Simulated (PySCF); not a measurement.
# AtO (doublet): what the fields show

```yaml
atoms:
  - { symbol: At, position_ang: [0.0000, 0.0000, -0.1432] }
  - { symbol: O, position_ang: [0.0000, 0.0000, 1.8798] }
```

Core potentials replace the inner electrons of At.

All numbers below come from PBE0/aug-cc-pVDZ(-PP), non-relativistic Hamiltonian with scalar-relativistic core potentials where named, at a bond length of 2.023 Å in PySCF.

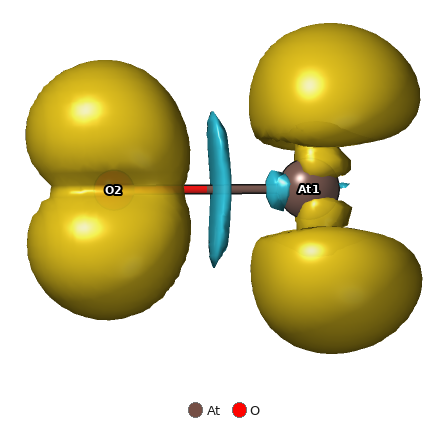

Figure 1. Isosurfaces of the spin density (α minus β) at +0.015 (yellow) and −0.015 e/Å³ (cyan), seen from one side.

### Which atoms carry the spin?

The unpaired spin (1 electron) lies mostly on O2 (about 0.7) and At1 (about 0.3), in electrons by Hirshfeld's partition.

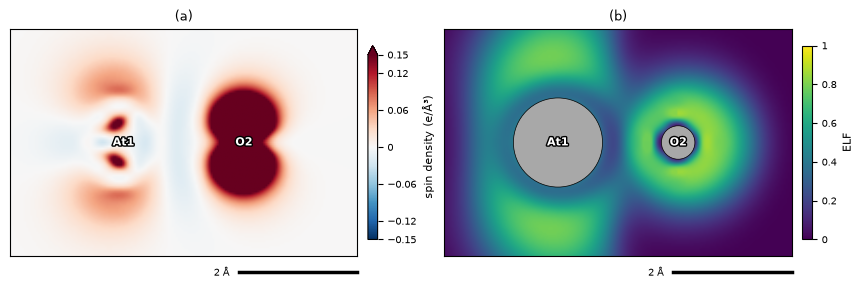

Figure 2. (a) spin density (α minus β); (b) ELF on a plane that holds the molecular axis. Grey discs cover the atomic cores in the ELF map.

### What do the fields say about this system?

Atoms in the plane: At and O. At–O (2.02 Å): the ELF peaks at about 0.80 in the valence shell of O, 0.6 Å from its nucleus, and drops to about 0.20 between the two atoms. The ELF also peaks beside At1 and O2, away from the bonds: non-bonding electrons, paired or unpaired.

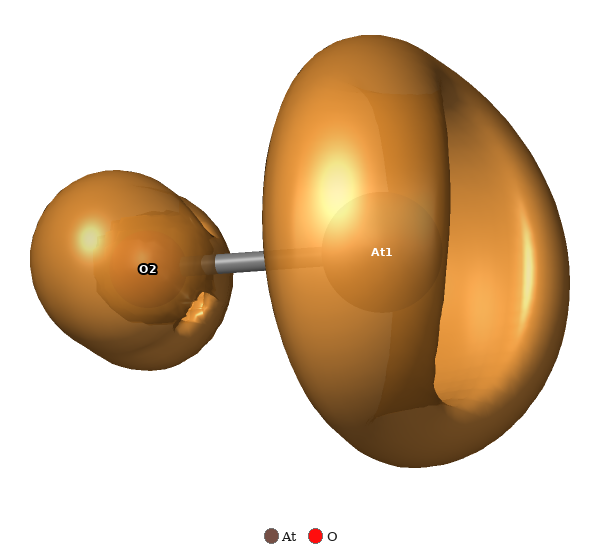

Figure 3. Isosurface of the ELF at 0.75 (orange), seen from one side. Core shells and regions of very low density are left out.

### Identify the bonds, lone pairs and shells in this picture.

The ELF exceeds this value in one ring or bowl of non-bonding electrons around At and one region wrapped around O (its lone pairs, merged into a ring or cap).
